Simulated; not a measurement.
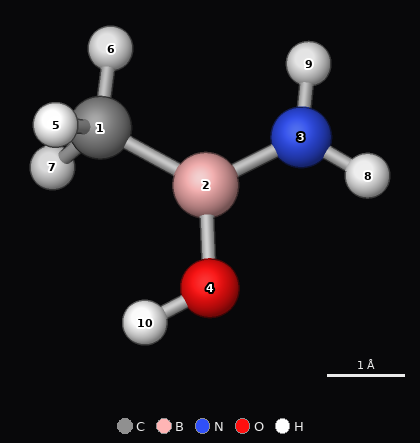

Figure 1. The starting structure (ball-and-stick view, seen at a tilt; atoms are numbered from 1 in the order of the input).

## Molecular dynamics, with input and output: CH₆BNO (part 1 of 3)

CH₆BNO, computed with UKS PBE0/6-31G.

It belongs to a series of runs on one base structure; here: dynamics from the start. Figures and captions count atoms from 1; the log counts them from 0 in places.

The input:
```yaml
crystal:
  periodic: [false, false, false]
  atoms:
    - { symbol: C, position_ang: [-0.983828, 0.703125, -0.132856] }
    - { symbol: B, position_ang: [0.352517, -0.137833, -0.086263] }
    - { symbol: "N", position_ang: [0.605363, -1.10388, 0.903146] }
    - { symbol: O, position_ang: [1.364897, 0.029159, -1.041815] }
    - { symbol: H, position_ang: [-1.535905, 0.516985, -1.065008] }
    - { symbol: H, position_ang: [-1.658126, 0.470381, 0.698895] }
    - { symbol: H, position_ang: [-0.776871, 1.781888, -0.096382] }
    - { symbol: H, position_ang: [1.465265, -1.6297, 0.910305] }
    - { symbol: H, position_ang: [-0.041742, -1.318726, 1.642111] }
    - { symbol: H, position_ang: [1.208429, 0.688612, -1.732152] }
magnetization:
  spin_polarized: true
basis:
  gaussian: { orbitals: "6-31G" }
hamiltonian:
  xc: pbe0
md:
  timestep: 0.5
  n_steps: 150
  ensemble: nvt_nose_hoover
  temperature: 1000.0
  initial_velocities: maxwell_boltzmann
  seed: 96061
  nose_hoover: { tau: 50.0, chain_length: 3 }
```

Command:
```bash
dft run input.yaml --threads 1 --pin off --max-ram 2048MiB --backend cpu --events-out ev --progress --plain --runs-dir out
```

Log:
```
Engine: dft, aarch64-unknown-linux-gnu
Functional definition: PBE0
  parameter a = 0.25
  parameter kappa = 0.804
  parameter beta = 0.06672455060314922
  exchange = (1 - a)*pbe_x(kappa = kappa, mu = beta*pi^2/3) + a*exact_x
  correlation = pbe_c(beta = beta)
708 factors; integrals over basis functions are off by at most 1.5e-4 eV
mean field evaluation 1: about -5334.8312 eV, gradient 4.6e1 eV
mean field evaluation 2: about -5330.9789 eV, gradient 5.5e1 eV
mean field evaluation 4: about -5343.3107 eV, gradient 1.3e0 eV
mean field evaluation 8: about -5343.3052 eV, gradient 1.7e-2 eV
mean field -5343.30519993 eV, -196.3628442750 hartree, gradient 3.8e-5 eV, S^2 0.000000; 0 other end points of the search recorded, 0 dependent functions left out
the calculation of the forces begins
reference -5343.30521668 eV, -196.3628448907 hartree; 16, 16 occupied and 32, 32 virtual orbitals, 708 factors
md step     0: t =     0.00 fs  T =  1000.0 K  F+E_penalty+E_count = -5343.30519993 eV  E_kin = 1.034080 eV  conserved = -5342.27111994 eV  (24 SCF iters)
these checks for a lower state are left out or cut short: starts, cluster_reference, orbital_swaps, neighbouring_geometries, increment
708 factors; integrals over basis functions are off by at most 1.6e-4 eV
mean field evaluation 16: about -5343.2820 eV, gradient 3.4e-2 eV
mean field -5343.28195973 eV, -196.3619902136 hartree, gradient 5.2e-5 eV, S^2 0.000000; 0 other end points of the search recorded, 0 dependent functions left out
the calculation of the forces begins
reference -5343.28197636 eV, -196.3619908245 hartree; 16, 16 occupied and 32, 32 virtual orbitals, 708 factors
md step     1: t =     0.50 fs  T =   978.2 K  F+E_penalty+E_count = -5343.28195973 eV  E_kin = 1.011553 eV  conserved = -5342.27040763 eV  (25 SCF iters)
[... from here on the SCF iterations and repeated set-up lines of each step are left out, up to the last step ...]
md step     2: t =     1.00 fs  T =   921.4 K  F+E_penalty+E_count = -5343.22181520 eV  E_kin = 0.952785 eV  conserved = -5342.26903591 eV  (25 SCF iters)
md step     3: t =     1.50 fs  T =   848.4 K  F+E_penalty+E_count = -5343.14502050 eV  E_kin = 0.877341 eV  conserved = -5342.26770510 eV  (25 SCF iters)
md step     4: t =     2.00 fs  T =   778.1 K  F+E_penalty+E_count = -5343.07162419 eV  E_kin = 0.804653 eV  conserved = -5342.26704108 eV  (25 SCF iters)
md step     5: t =     2.50 fs  T =   720.7 K  F+E_penalty+E_count = -5343.01225082 eV  E_kin = 0.745268 eV  conserved = -5342.26712682 eV  (25 SCF iters)
md step     6: t =     3.00 fs  T =   676.2 K  F+E_penalty+E_count = -5342.96654381 eV  E_kin = 0.699250 eV  conserved = -5342.26754698 eV  (25 SCF iters)
md step     7: t =     3.50 fs  T =   639.5 K  F+E_penalty+E_count = -5342.92878367 eV  E_kin = 0.661313 eV  conserved = -5342.26787069 eV  (25 SCF iters)
md step     8: t =     4.00 fs  T =   606.1 K  F+E_penalty+E_count = -5342.89412381 eV  E_kin = 0.626735 eV  conserved = -5342.26797464 eV  (25 SCF iters)
md step     9: t =     4.50 fs  T =   574.0 K  F+E_penalty+E_count = -5342.86070617 eV  E_kin = 0.593536 eV  conserved = -5342.26798022 eV  (25 SCF iters)
md step    10: t =     5.00 fs  T =   542.7 K  F+E_penalty+E_count = -5342.82819202 eV  E_kin = 0.561219 eV  conserved = -5342.26804430 eV  (25 SCF iters)
md step    11: t =     5.50 fs  T =   511.3 K  F+E_penalty+E_count = -5342.79561163 eV  E_kin = 0.528762 eV  conserved = -5342.26821748 eV  (25 SCF iters)
md step    12: t =     6.00 fs  T =   477.7 K  F+E_penalty+E_count = -5342.76069135 eV  E_kin = 0.493983 eV  conserved = -5342.26840449 eV  (25 SCF iters)
md step    13: t =     6.50 fs  T =   440.0 K  F+E_penalty+E_count = -5342.72130778 eV  E_kin = 0.454953 eV  conserved = -5342.26840638 eV  (25 SCF iters)
md step    14: t =     7.00 fs  T =   399.1 K  F+E_penalty+E_count = -5342.67837703 eV  E_kin = 0.412748 eV  conserved = -5342.26805430 eV  (25 SCF iters)
md step    15: t =     7.50 fs  T =   361.2 K  F+E_penalty+E_count = -5342.63810836 eV  E_kin = 0.373508 eV  conserved = -5342.26741162 eV  (26 SCF iters)
md step    16: t =     8.00 fs  T =   335.6 K  F+E_penalty+E_count = -5342.61073069 eV  E_kin = 0.347069 eV  conserved = -5342.26687269 eV  (26 SCF iters)
md step    17: t =     8.50 fs  T =   330.1 K  F+E_penalty+E_count = -5342.60460031 eV  E_kin = 0.341339 eV  conserved = -5342.26690123 eV  (26 SCF iters)
md step    18: t =     9.00 fs  T =   344.5 K  F+E_penalty+E_count = -5342.61966453 eV  E_kin = 0.356267 eV  conserved = -5342.26752034 eV  (26 SCF iters)
md step    19: t =     9.50 fs  T =   371.1 K  F+E_penalty+E_count = -5342.64728062 eV  E_kin = 0.383778 eV  conserved = -5342.26818719 eV  (25 SCF iters)
md step    20: t =    10.00 fs  T =   401.1 K  F+E_penalty+E_count = -5342.67778774 eV  E_kin = 0.414749 eV  conserved = -5342.26838016 eV  (26 SCF iters)
md step    21: t =    10.50 fs  T =   430.9 K  F+E_penalty+E_count = -5342.70768311 eV  E_kin = 0.445576 eV  conserved = -5342.26820915 eV  (26 SCF iters)
md step    22: t =    11.00 fs  T =   461.2 K  F+E_penalty+E_count = -5342.73818941 eV  E_kin = 0.476958 eV  conserved = -5342.26820337 eV  (25 SCF iters)
md step    23: t =    11.50 fs  T =   490.8 K  F+E_penalty+E_count = -5342.76815512 eV  E_kin = 0.507542 eV  conserved = -5342.26856881 eV  (26 SCF iters)
md step    24: t =    12.00 fs  T =   513.9 K  F+E_penalty+E_count = -5342.79132129 eV  E_kin = 0.531406 eV  conserved = -5342.26896352 eV  (26 SCF iters)
md step    25: t =    12.50 fs  T =   524.5 K  F+E_penalty+E_count = -5342.80115983 eV  E_kin = 0.542417 eV  conserved = -5342.26897574 eV  (32 SCF iters)
md step    26: t =    13.00 fs  T =   522.1 K  F+E_penalty+E_count = -5342.79690531 eV  E_kin = 0.539853 eV  conserved = -5342.26853413 eV  (31 SCF iters)
md step    27: t =    13.50 fs  T =   512.3 K  F+E_penalty+E_count = -5342.78484109 eV  E_kin = 0.529749 eV  conserved = -5342.26786137 eV  (31 SCF iters)
md step    28: t =    14.00 fs  T =   504.8 K  F+E_penalty+E_count = -5342.77511565 eV  E_kin = 0.521965 eV  conserved = -5342.26724089 eV  (32 SCF iters)
md step    29: t =    14.50 fs  T =   508.6 K  F+E_penalty+E_count = -5342.77735719 eV  E_kin = 0.525940 eV  conserved = -5342.26687829 eV  (30 SCF iters)
md step    30: t =    15.00 fs  T =   529.3 K  F+E_penalty+E_count = -5342.79729627 eV  E_kin = 0.547333 eV  conserved = -5342.26688504 eV  (32 SCF iters)
md step    31: t =    15.50 fs  T =   566.8 K  F+E_penalty+E_count = -5342.83485266 eV  E_kin = 0.586073 eV  conserved = -5342.26730230 eV  (31 SCF iters)
md step    32: t =    16.00 fs  T =   614.7 K  F+E_penalty+E_count = -5342.88344617 eV  E_kin = 0.635647 eV  conserved = -5342.26810487 eV  (32 SCF iters)
md step    33: t =    16.50 fs  T =   661.1 K  F+E_penalty+E_count = -5342.93052492 eV  E_kin = 0.683650 eV  conserved = -5342.26916198 eV  (31 SCF iters)
md step    34: t =    17.00 fs  T =   690.6 K  F+E_penalty+E_count = -5342.95987646 eV  E_kin = 0.714140 eV  conserved = -5342.27017537 eV  (31 SCF iters)
md step    35: t =    17.50 fs  T =   689.1 K  F+E_penalty+E_count = -5342.95653008 eV  E_kin = 0.712551 eV  conserved = -5342.27066631 eV  (29 SCF iters)
md step    36: t =    18.00 fs  T =   650.8 K  F+E_penalty+E_count = -5342.91417110 eV  E_kin = 0.672953 eV  conserved = -5342.27013869 eV  (26 SCF iters)
md step    37: t =    18.50 fs  T =   584.9 K  F+E_penalty+E_count = -5342.84229935 eV  E_kin = 0.604839 eV  conserved = -5342.26849145 eV  (29 SCF iters)
md step    38: t =    19.00 fs  T =   515.9 K  F+E_penalty+E_count = -5342.76694008 eV  E_kin = 0.533457 eV  conserved = -5342.26644744 eV  (29 SCF iters)
md step    39: t =    19.50 fs  T =   472.5 K  F+E_penalty+E_count = -5342.71920613 eV  E_kin = 0.488612 eV  conserved = -5342.26534979 eV  (29 SCF iters)
md step    40: t =    20.00 fs  T =   469.9 K  F+E_penalty+E_count = -5342.71548258 eV  E_kin = 0.485947 eV  conserved = -5342.26605516 eV  (29 SCF iters)
md step    41: t =    20.50 fs  T =   498.5 K  F+E_penalty+E_count = -5342.74511552 eV  E_kin = 0.515491 eV  conserved = -5342.26801527 eV  (30 SCF iters)
md step    42: t =    21.00 fs  T =   530.7 K  F+E_penalty+E_count = -5342.77820176 eV  E_kin = 0.548830 eV  conserved = -5342.26981164 eV  (31 SCF iters)
md step    43: t =    21.50 fs  T =   540.0 K  F+E_penalty+E_count = -5342.78622017 eV  E_kin = 0.558396 eV  conserved = -5342.27045470 eV  (31 SCF iters)
md step    44: t =    22.00 fs  T =   514.7 K  F+E_penalty+E_count = -5342.75733742 eV  E_kin = 0.532274 eV  conserved = -5342.26990974 eV  (31 SCF iters)
md step    45: t =    22.50 fs  T =   460.6 K  F+E_penalty+E_count = -5342.69802108 eV  E_kin = 0.476267 eV  conserved = -5342.26870422 eV  (30 SCF iters)
md step    46: t =    23.00 fs  T =   393.7 K  F+E_penalty+E_count = -5342.62571171 eV  E_kin = 0.407154 eV  conserved = -5342.26740406 eV  (30 SCF iters)
md step    47: t =    23.50 fs  T =   332.9 K  F+E_penalty+E_count = -5342.56015678 eV  E_kin = 0.344284 eV  conserved = -5342.26638385 eV  (31 SCF iters)
md step    48: t =    24.00 fs  T =   293.4 K  F+E_penalty+E_count = -5342.51725500 eV  E_kin = 0.303418 eV  conserved = -5342.26582952 eV  (32 SCF iters)
md step    49: t =    24.50 fs  T =   283.7 K  F+E_penalty+E_count = -5342.50576616 eV  E_kin = 0.293363 eV  conserved = -5342.26580841 eV  (32 SCF iters)
md step    50: t =    25.00 fs  T =   304.2 K  F+E_penalty+E_count = -5342.52603368 eV  E_kin = 0.314617 eV  conserved = -5342.26630973 eV  (32 SCF iters)
md step    51: t =    25.50 fs  T =   347.7 K  F+E_penalty+E_count = -5342.57016500 eV  E_kin = 0.359532 eV  conserved = -5342.26722806 eV  (30 SCF iters)
md step    52: t =    26.00 fs  T =   400.5 K  F+E_penalty+E_count = -5342.62390144 eV  E_kin = 0.414200 eV  conserved = -5342.26830680 eV  (25 SCF iters)
md step    53: t =    26.50 fs  T =   447.5 K  F+E_penalty+E_count = -5342.67089466 eV  E_kin = 0.462715 eV  conserved = -5342.26912233 eV  (25 SCF iters)
md step    54: t =    27.00 fs  T =   477.4 K  F+E_penalty+E_count = -5342.69932387 eV  E_kin = 0.493627 eV  conserved = -5342.26924976 eV  (25 SCF iters)
md step    55: t =    27.50 fs  T =   489.1 K  F+E_penalty+E_count = -5342.70807836 eV  E_kin = 0.505781 eV  conserved = -5342.26863840 eV  (25 SCF iters)
md step    56: t =    28.00 fs  T =   491.8 K  F+E_penalty+E_count = -5342.70709756 eV  E_kin = 0.508516 eV  conserved = -5342.26781261 eV  (25 SCF iters)
md step    57: t =    28.50 fs  T =   497.4 K  F+E_penalty+E_count = -5342.70953812 eV  E_kin = 0.514353 eV  conserved = -5342.26739164 eV  (25 SCF iters)
md step    58: t =    29.00 fs  T =   513.2 K  F+E_penalty+E_count = -5342.72275895 eV  E_kin = 0.530663 eV  conserved = -5342.26740237 eV  (26 SCF iters)
md step    59: t =    29.50 fs  T =   540.1 K  F+E_penalty+E_count = -5342.74737116 eV  E_kin = 0.558489 eV  conserved = -5342.26748103 eV  (26 SCF iters)
md step    60: t =    30.00 fs  T =   576.8 K  F+E_penalty+E_count = -5342.78189801 eV  E_kin = 0.596482 eV  conserved = -5342.26756895 eV  (25 SCF iters)
md step    61: t =    30.50 fs  T =   621.0 K  F+E_penalty+E_count = -5342.82398225 eV  E_kin = 0.642138 eV  conserved = -5342.26786985 eV  (25 SCF iters)
md step    62: t =    31.00 fs  T =   667.3 K  F+E_penalty+E_count = -5342.86816598 eV  E_kin = 0.690078 eV  conserved = -5342.26833961 eV  (25 SCF iters)
md step    63: t =    31.50 fs  T =   708.7 K  F+E_penalty+E_count = -5342.90666840 eV  E_kin = 0.732828 eV  conserved = -5342.26866304 eV  (25 SCF iters)
md step    64: t =    32.00 fs  T =   739.6 K  F+E_penalty+E_count = -5342.93377096 eV  E_kin = 0.764831 eV  conserved = -5342.26862674 eV  (25 SCF iters)
md step    65: t =    32.50 fs  T =   759.5 K  F+E_penalty+E_count = -5342.94894326 eV  E_kin = 0.785413 eV  conserved = -5342.26830307 eV  (25 SCF iters)
md step    66: t =    33.00 fs  T =   771.7 K  F+E_penalty+E_count = -5342.95596569 eV  E_kin = 0.798043 eV  conserved = -5342.26793748 eV  (25 SCF iters)
md step    67: t =    33.50 fs  T =   780.4 K  F+E_penalty+E_count = -5342.95941730 eV  E_kin = 0.807026 eV  conserved = -5342.26776623 eV  (25 SCF iters)
md step    68: t =    34.00 fs  T =   787.3 K  F+E_penalty+E_count = -5342.96117564 eV  E_kin = 0.814109 eV  conserved = -5342.26789775 eV  (25 SCF iters)
md step    69: t =    34.50 fs  T =   790.0 K  F+E_penalty+E_count = -5342.95882085 eV  E_kin = 0.816929 eV  conserved = -5342.26825468 eV  (26 SCF iters)
md step    70: t =    35.00 fs  T =   783.6 K  F+E_penalty+E_count = -5342.94689973 eV  E_kin = 0.810255 eV  conserved = -5342.26856675 eV  (26 SCF iters)
md step    71: t =    35.50 fs  T =   764.0 K  F+E_penalty+E_count = -5342.92106708 eV  E_kin = 0.790023 eV  conserved = -5342.26847355 eV  (26 SCF iters)
md step    72: t =    36.00 fs  T =   733.3 K  F+E_penalty+E_count = -5342.88334248 eV  E_kin = 0.758337 eV  conserved = -5342.26780505 eV  (25 SCF iters)
md step    73: t =    36.50 fs  T =   701.4 K  F+E_penalty+E_count = -5342.84421509 eV  E_kin = 0.725298 eV  conserved = -5342.26690535 eV  (26 SCF iters)
md step    74: t =    37.00 fs  T =   680.5 K  F+E_penalty+E_count = -5342.81717967 eV  E_kin = 0.703666 eV  conserved = -5342.26654323 eV  (25 SCF iters)
md step    75: t =    37.50 fs  T =   675.3 K  F+E_penalty+E_count = -5342.80749874 eV  E_kin = 0.698321 eV  conserved = -5342.26719962 eV  (26 SCF iters)
md step    76: t =    38.00 fs  T =   676.8 K  F+E_penalty+E_count = -5342.80534333 eV  E_kin = 0.699903 eV  conserved = -5342.26848617 eV  (26 SCF iters)
md step    77: t =    38.50 fs  T =   667.2 K  F+E_penalty+E_count = -5342.79135877 eV  E_kin = 0.689957 eV  conserved = -5342.26948545 eV  (26 SCF iters)
md step    78: t =    39.00 fs  T =   632.1 K  F+E_penalty+E_count = -5342.75013684 eV  E_kin = 0.653609 eV  conserved = -5342.26952422 eV  (25 SCF iters)
md step    79: t =    39.50 fs  T =   570.2 K  F+E_penalty+E_count = -5342.68059771 eV  E_kin = 0.589647 eV  conserved = -5342.26853695 eV  (26 SCF iters)
md step    80: t =    40.00 fs  T =   495.2 K  F+E_penalty+E_count = -5342.59736097 eV  E_kin = 0.512068 eV  conserved = -5342.26698981 eV  (26 SCF iters)
md step    81: t =    40.50 fs  T =   428.8 K  F+E_penalty+E_count = -5342.52378379 eV  E_kin = 0.443462 eV  conserved = -5342.26562823 eV  (26 SCF iters)
md step    82: t =    41.00 fs  T =   390.8 K  F+E_penalty+E_count = -5342.48064664 eV  E_kin = 0.404117 eV  conserved = -5342.26508133 eV  (26 SCF iters)
md step    83: t =    41.50 fs  T =   389.5 K  F+E_penalty+E_count = -5342.47658419 eV  E_kin = 0.402794 eV  conserved = -5342.26547566 eV  (26 SCF iters)
md step    84: t =    42.00 fs  T =   420.1 K  F+E_penalty+E_count = -5342.50586447 eV  E_kin = 0.434423 eV  conserved = -5342.26642327 eV  (25 SCF iters)
md step    85: t =    42.50 fs  T =   469.0 K  F+E_penalty+E_count = -5342.55377201 eV  E_kin = 0.485013 eV  conserved = -5342.26740605 eV  (26 SCF iters)
md step    86: t =    43.00 fs  T =   521.2 K  F+E_penalty+E_count = -5342.60430075 eV  E_kin = 0.538951 eV  conserved = -5342.26812224 eV  (26 SCF iters)
md step    87: t =    43.50 fs  T =   564.7 K  F+E_penalty+E_count = -5342.64512400 eV  E_kin = 0.583960 eV  conserved = -5342.26850140 eV  (26 SCF iters)
md step    88: t =    44.00 fs  T =   592.8 K  F+E_penalty+E_count = -5342.66928094 eV  E_kin = 0.613007 eV  conserved = -5342.26851506 eV  (26 SCF iters)
md step    89: t =    44.50 fs  T =   604.7 K  F+E_penalty+E_count = -5342.67598962 eV  E_kin = 0.625266 eV  conserved = -5342.26807013 eV  (25 SCF iters)
md step    90: t =    45.00 fs  T =   606.6 K  F+E_penalty+E_count = -5342.67192906 eV  E_kin = 0.627312 eV  conserved = -5342.26715863 eV  (25 SCF iters)
md step    91: t =    45.50 fs  T =   611.7 K  F+E_penalty+E_count = -5342.67084109 eV  E_kin = 0.632497 eV  conserved = -5342.26613741 eV  (25 SCF iters)
```

The PBE0/6-31G dynamics run behind this (10 atoms in its input) took 6.5 min (wall time) on one thread of Arm Neoverse V2, with a peak memory of 0.13 GiB. The host was shared, and the program was a development build.
